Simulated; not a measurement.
A series of calculations on ZrH₃SOF₃

## 1. Relaxation

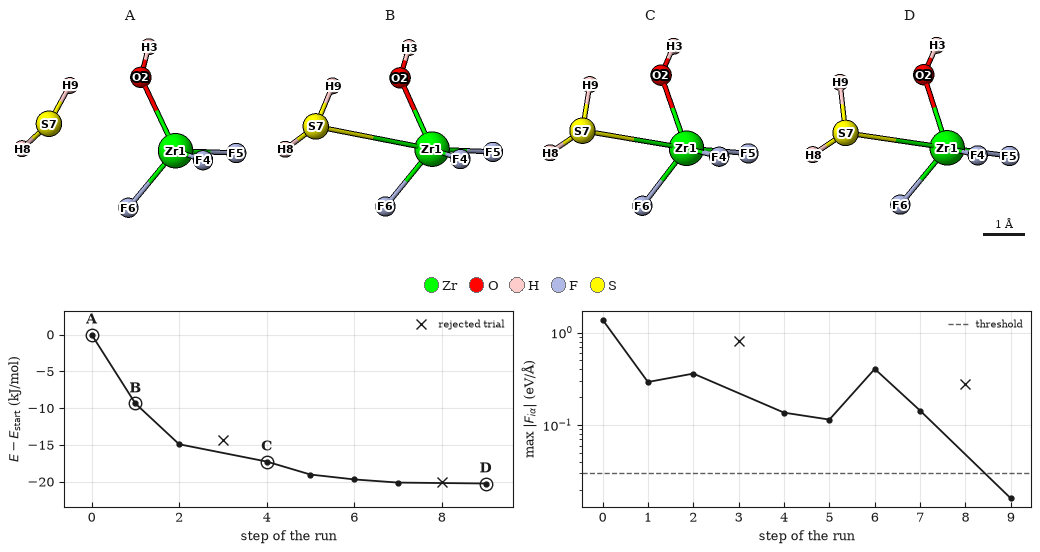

Frames of a relaxation of ZrH3SOF3, marked on the history of the run. A ball-and-stick model, seen at a tilt.

The run was meant to prepare an end point of a later path (reaction) calculation, from a guessed geometry; whether the relaxed structure still is that end point isn't judged here.

Computed with RKS revPBE-D4/def2-SVP. Set-up: no spin polarisation; force threshold 0.03 eV/Å; at most 50 steps.

What happens along the run?

Answer. After 7 accepted moves (9 points after the start) the energy has fallen by 20.2 kJ/mol. The largest force component goes from 1.4 to 0.016 eV/Å. The line search rejected the trial steps at points 3, 8 of the run, counted from 0. The atom that moves furthest after the best rigid fit is S7 (0.50 Å). By element the largest moves are S 0.50 Å, H 0.32 Å, Zr 0.23 Å, F 0.22 Å, O 0.16 Å. Some distances before and after: Zr1–S7 3.743 → 3.062 Å, Zr1–O2 2.031 → 1.959 Å, S7–H9 1.386 → 1.362 Å, Zr1–F6 1.922 → 1.938 Å. New bonds form, among them: Zr1–S7 (3.74 → 3.06 Å). Bond angles that change, for instance: O2–Zr1–F5 106.2° → 101.4°, F4–Zr1–F5 106.7° → 102.1°, F4–Zr1–F6 113.6° → 118.0°. From step 0 to 1: S7 moves most (0.19 Å), energy −9.37 kJ/mol. From step 1 to 4: S7 moves most (0.20 Å), energy −7.89 kJ/mol. From step 4 to 9: H9 moves most (0.30 Å), energy −2.98 kJ/mol.

```tsv
step	E − E(0), kJ/mol	largest force component, eV/Å	note
0	0.00	1.3776	
1	-9.37	0.2920	
2	-14.91	0.3601	
3	-14.32	0.8107	rejected
4	-17.26	0.1362	
5	-19.02	0.1146	
6	-19.68	0.4045	
7	-20.11	0.1433	
8	-20.04	0.2751	rejected
9	-20.24	0.0161
```

Limits of the set-up: the start holds two separate molecules, 2.2 Å apart at their closest, whose relative position is a soft coordinate.

## 2. Relaxation

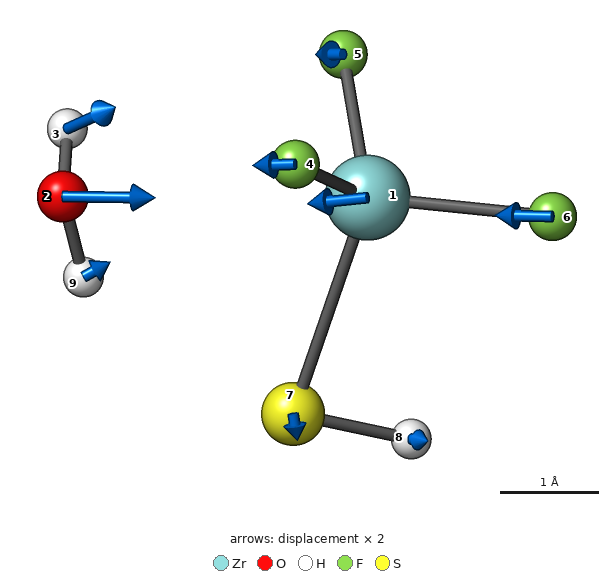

This is a relaxation of ZrH3SOF3. The starting structure is drawn; blue arrows show the displacements, 2 times their true length. The two geometries are superimposed by the best rigid fit.

A ball-and-stick model, seen at a tilt.

The run was meant to prepare an end point of a later path (reaction) calculation, from a guessed geometry; whether the relaxed structure still is that end point isn't judged here.

The calculation used an electronic-structure code, RKS revPBE-D4/def2-SVP. (no spin polarisation; force threshold 0.03 eV/Å; at most 50 steps)

What happened in the run?

The atom that moves furthest after the best rigid fit is O2 (0.50 Å). By element the largest moves are O 0.50 Å, H 0.41 Å, Zr 0.34 Å, F 0.32 Å, S 0.15 Å. Some distances before and after: Zr1–O2 3.253 → 2.419 Å, Zr1–H3 3.544 → 2.899 Å, Zr1–H9 3.347 → 2.862 Å, Zr1–S7 2.533 → 2.514 Å. New bonds form, among them: Zr1–O2 (3.25 → 2.42 Å). Bond angles that change, for instance: F6–Zr1–S7 104.1° → 97.3°, F5–Zr1–S7 112.4° → 119.0°, F5–Zr1–F6 105.1° → 99.4°. After 7 accepted moves (8 points after the start) the energy has fallen by 42.4 kJ/mol. Largest force component: 0.79 eV/Å at the start, 0.022 eV/Å at the end. The line search rejected the trial step at point 5 of the run, counted from 0.

Limits of the set-up: the start holds two separate molecules, 2.6 Å apart at their closest, whose relative position is a soft coordinate.

## 3. Path

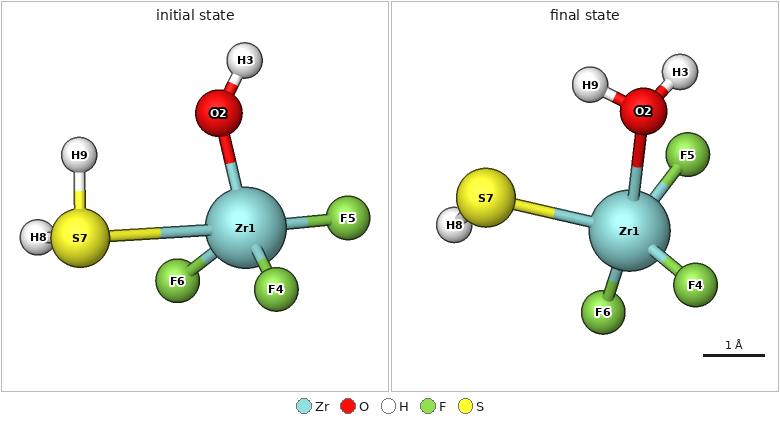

The two relaxed end points of a path for ZrH₃SOF₃. Style: ball-and-stick. Shown at a tilt.

Theory: RKS revPBE-D4/def2-SVP.

Settings: 7 movable images; climbing image; force threshold 0.05 eV/Å; iteration limit 60.

Start:
```xyz
9

Zr   -0.0257   -0.0513    0.0610
O    -0.3139   -0.0240    1.9985
H    -0.7765    0.5391    2.6400
F     1.7399    0.4898   -0.5053
F    -1.1056    1.4348   -0.5064
F    -0.8617   -1.5374   -0.8592
S     1.6002   -2.4545    1.0380
H     0.5672   -3.3248    0.8610
H     1.2146   -2.1723    2.3138
```

End:
```xyz
9

Zr    0.2225   -0.5504   -0.0614
O     0.5136    0.0853    2.2541
H    -0.2576    0.6093    2.5516
F     1.5918    0.7373   -0.4379
F    -1.4973    0.2033    0.4082
F    -0.2269   -1.3265   -1.7561
S     0.9749   -2.6665    1.0681
H     0.2388   -3.4520    0.2323
H     0.4785   -0.7403    2.7828
```

### Predict the minimum-energy path and its barrier.

The highest point, image 3, lies 39.3 kJ/mol above the start and 37.3 kJ/mol above the end; the end is at +2.0 kJ/mol relative to the start. A hydrogen atom shifts from one atom to another. Breaking: S7–H9 (1.36 → 1.63 at the top → 2.63 Å). Forming: O2–H9 (2.66 → 1.25 at the top → 0.98 Å). The band is converged. At the top, the vibrational analysis gives one imaginary mode (756i cm⁻¹), as a transition state must have.

Energies of the converged images:

| image | path (Å) | E (kJ/mol) |
| --- | --- | --- |
| 0 | 0.00 | 0.0 |
| 1 | 0.50 | 3.4 |
| 2 | 1.01 | 16.5 |
| 3 | 1.51 | 39.3 |
| 4 | 2.00 | 20.7 |
| 5 | 2.48 | 13.8 |
| 6 | 2.97 | 8.9 |
| 7 | 3.45 | 4.1 |
| 8 | 3.93 | 2.0 |

The geometry at the top of the path:

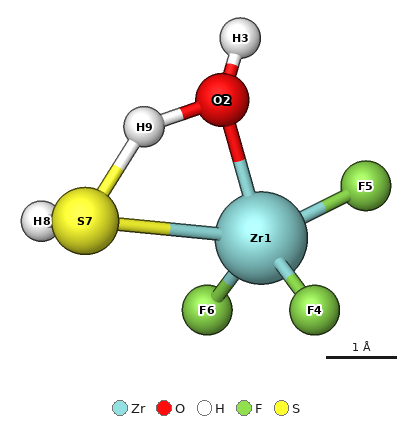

The run took 2.3 min on 4 threads of Intel(R) Xeon(R) CPU @ 2.80GHz (Skylake/Cascade Lake), with other jobs on the host, peak memory 0.2 GiB.
